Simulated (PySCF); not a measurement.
## Electronic structure of C4H9AlCl2 (SMILES CC(C)[CH2][Al]([Cl])[Cl]) in real space

The calculation's input:

```
{"job": {"kind": "nmr", "xc": "PBE0", "basis": {"default": "pcSseg-1", "Al": "pcSseg-2"}}, "charge": 0, "multiplicity": 1}
Al     0.951884     1.469738     1.191345
Cl     3.055245     1.444351     1.245313
Cl     0.081151     3.380853     1.060454
C     -0.092812    -0.172840     1.282805
C     -0.448689    -0.739633    -0.102616
C      0.804422    -1.027492    -0.921720
C     -1.394331     0.184855    -0.859921
H     -1.010706     0.017722     1.865829
H      0.499304    -0.908928     1.854495
H     -0.973972    -1.700370     0.052065
H      1.359075    -0.095485    -1.143425
H      0.559073    -1.491402    -1.889465
H      1.496967    -1.695698    -0.387748
H     -0.923358     1.164700    -1.059367
H     -2.315298     0.379380    -0.289247
H     -1.682315    -0.243692    -1.832398
```

Command:

```sh
OMP_NUM_THREADS=1 python probes_run.py task.json out
```

Geometry: PBE0-D3(BJ)/def2-SVP.

Theory: PySCF, PBE0/pcSseg-1 Al:pcSseg-2, SCF density, gas phase, non-relativistic.

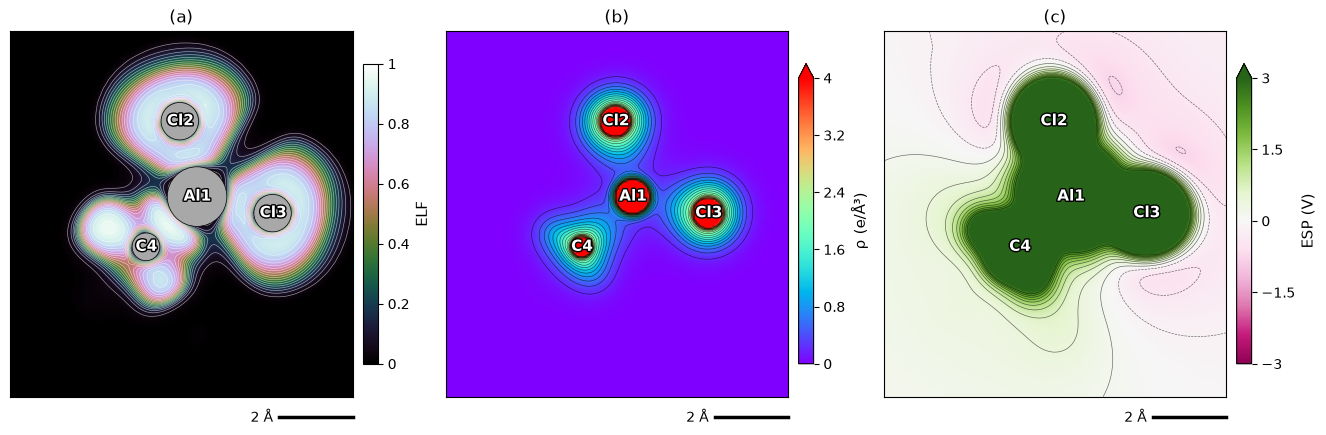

Figure 1. (a) electron localisation function; (b) electron density; (c) molecular electrostatic potential on the plane of atoms Cl2, Al1 and C4. Grey discs cover the atomic cores in the ELF map.

Question: What do the fields say about this system?

Answer: The plane passes through Al, Cl and C nuclei. C–Al (1.95 Å): ρ at the midpoint is about 0.77 e/Å³; the ELF peaks at about 0.95 between the atoms; a polar covalent bond. Al–Cl (2.10 Å): the density is about 0.76 e/Å³ at the midpoint; the ELF peaks at about 0.85 in the valence shell of Cl, 0.9 Å from its nucleus, and is about 0.85 at the midpoint. The ELF also peaks beside Cl3 and Cl2, away from the bonds: lone-pair regions. In this plane, outside the dense part of the molecule, the potential is most negative (−0.7 V) near Cl2.

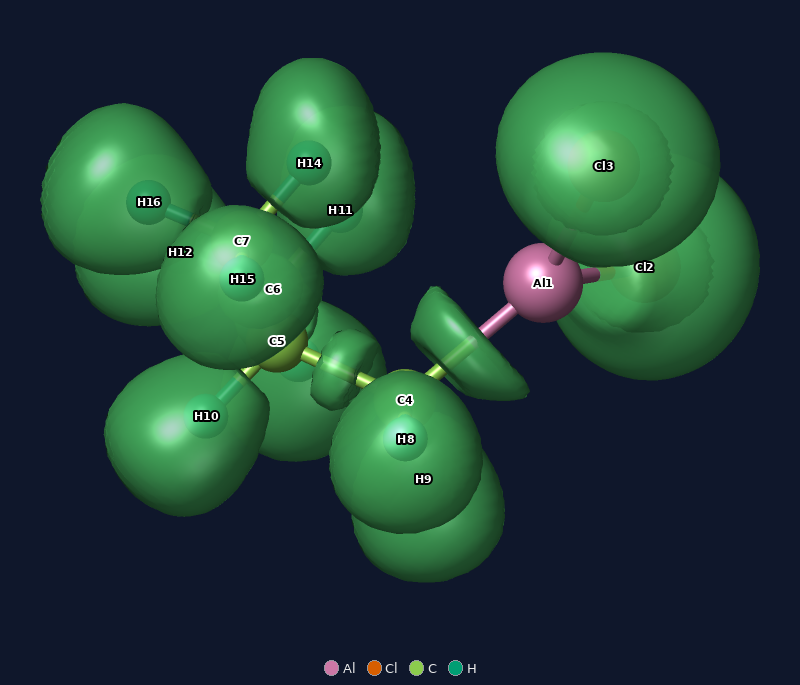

Figure 2. Isosurface of the electron localisation function at 0.8 (green), seen from one side. Only the valence region is drawn (cores and ρ < 0.01 e/Å³ removed).

Question: Identify the bonds, lone pairs and shells in this picture.

Answer: The ELF exceeds this value in one region between bonded Al–C atoms (shared pairs), three regions between bonded C–C atoms (shared pairs), nine regions around hydrogen nuclei and two regions on Cl in which the atom's valence shell and bonds are merged.


C–C (1.52 Å): the ELF peaks at about 0.95 between the atoms; a covalent bond.

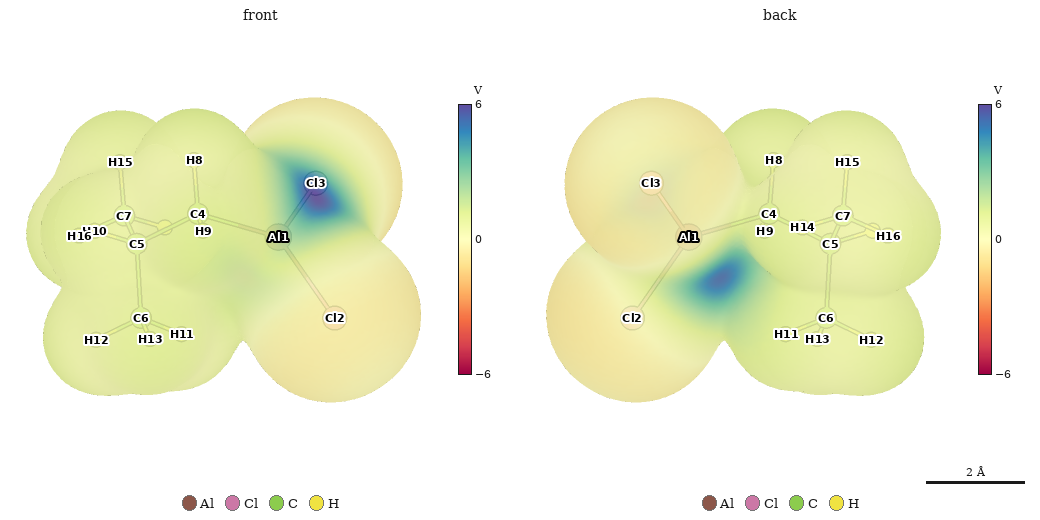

Figure 3. The electrostatic potential painted on the density surface at 0.004 e/bohr³, seen from the front and from behind; the colour scale runs from red (negative) to blue (positive).

Question: Describe the electrostatic potential map.

Answer: The most negative region (about −0.7 V) lies over Cl2 and Cl3, the most positive (about +5.2 V) over Al1.

Question: How polar is the molecule by this calculation?

Answer: Its dipole moment is 2.94 D.

The PBE0/pcSseg-1 Al:pcSseg-2 NMR shielding run behind this (16 atoms in its input) took 91 s of wall time on one thread of Intel Xeon at 2.5 GHz, with a peak memory of 1.1 GiB. The host was shared with other jobs.
